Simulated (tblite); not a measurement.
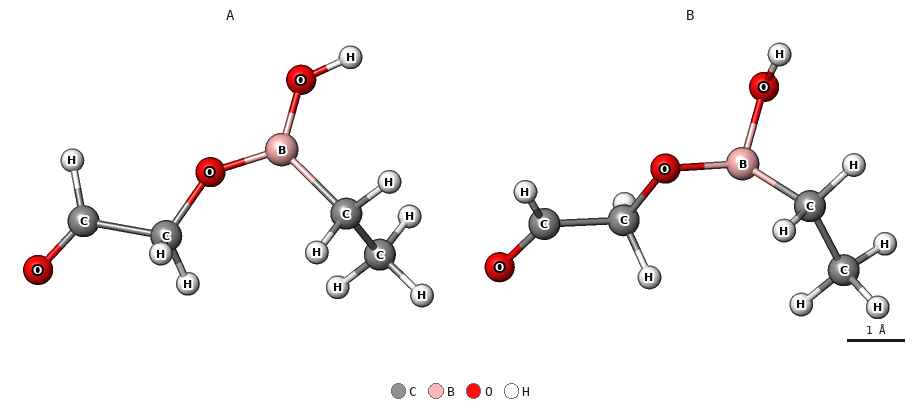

Two geometries of C4H9BO3 (charge +1, multiplicity 2), drawn at one scale. One is the start of a relaxation, the other its converged end. The picture is a ball-and-stick view, seen face on.

Theory: GFN2-xTB geometry optimisation, gas phase (tblite 0.8.0). 

Which of the two is the end point?

Answer. Structure A is the relaxed one. An H atom moves most after the best rigid fit: 1.78 Å. By element the largest moves are H 1.78 Å, C 0.62 Å, O 0.51 Å, B 0.41 Å. Among the contacts that change: B–O 1.477 → 1.309 Å, B–O 1.457 → 1.320 Å, B–C 1.606 → 1.685 Å, C–O 1.235 → 1.180 Å. Bond angles that change, for instance: B–O–C 109.7° → 140.7°, B–O–H 111.1° → 127.2°, C–C–H 124.1° → 112.3°. Over 183 geometry steps the energy falls by 2.231 eV. Cost: 1.8 s on 1 thread of Arm Neoverse N1, on a shared host.
